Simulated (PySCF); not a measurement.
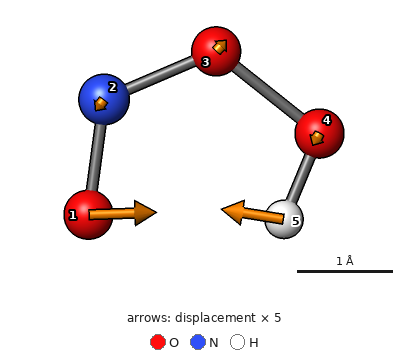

This is a relaxation of NHO3. The starting structure is drawn; orange arrows show the displacements, magnified 5 times. The two geometries are superimposed by the best rigid fit.

Style: ball-and-stick. Shown face on.

The start comes from GFN2-xTB. Its atoms were then displaced at random by about 0.01 Å.

Computed with PBE0-D3(BJ)/def2-SVP geometry optimisation, gas phase in PySCF 2.14.0, density-fitted response routines. 

**What happened in the run?**

The energy falls by 5.10 kcal/mol in 15 geometry steps. The atom that moves furthest after the best rigid fit is O1 (0.15 Å). Largest moves by element: O 0.15 Å, H 0.14 Å, N 0.03 Å. Some distances before and after: N2–O3 1.286 → 1.345 Å, O1–N2 1.224 → 1.183 Å, O4–H5 0.978 → 0.987 Å. Bond angles that change, for instance: O1–N2–O3 120.8° → 114.4°, O3–O4–H5 105.9° → 101.1°, N2–O3–O4 118.4° → 114.5°. The run took 10 s on 1 thread of Intel(R) Xeon(R) 6975P-C, on a shared host.
